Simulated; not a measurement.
System: LuBe₆, space group Pm-3m (No. 221), 7 atoms in the cell.

```xyz
7
Lattice="4.6991 0.0000 0.0000 0.0000 4.6991 0.0000 0.0000 0.0000 4.6991" Properties=species:S:1:pos:R:3 pbc="T T T"
Lu    2.3496    2.3496    2.3496
Be    0.0000    0.0000    1.4274
Be    0.0000    0.0000    3.2717
Be    1.4274    0.0000    0.0000
Be    3.2717    0.0000    0.0000
Be    0.0000    1.4274    0.0000
Be    0.0000    3.2717    0.0000
```

Computed with an electronic-structure code: DFT PBE, scalar-relativistic, plane waves, PAW, no spin polarisation, 8×8×8 k mesh, 420 eV cutoff, Gaussian smearing of 0.1 eV.

Predict the main features of the band structure and density of states. The path is Γ–X–M–Γ–R–X|R–M.

A metal: 3 bands cross the Fermi level along this path. Bands cross the Fermi level on every line of the path. At Γ the nearest levels lie 1.94 eV below and 1.33 eV above the Fermi level. The density of states at the Fermi level is about 3 per eV and cell (mean within 0.25 eV), or 0.43 per atom.

The structure is an invented one, so it need not be a known or stable phase. Spin-orbit coupling is left out, which matters for Lu.

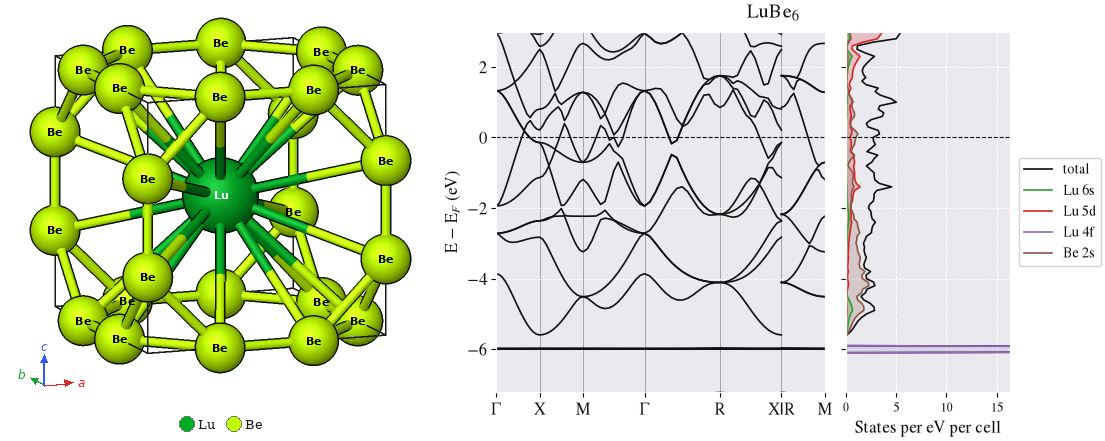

Band structure and density of states, beside the structure. Energies are counted from the Fermi level. The partial curves are projected on Löwdin-orthogonalised atomic shells; they sum to less than the total at higher energies, where shells without a projector contribute.

Time and hardware: the PBE single point behind this (7 atoms in its input) took 4.3 min of wall time on one thread of Arm Neoverse V1, with a peak memory of 0.44 GiB. The command was `dft run input.yaml --threads 1 --pin off --max-ram 2048MiB --backend cpu --events-out ev --progress --plain --runs-dir out`. The host was shared, so the time is rough. The program was a development build.
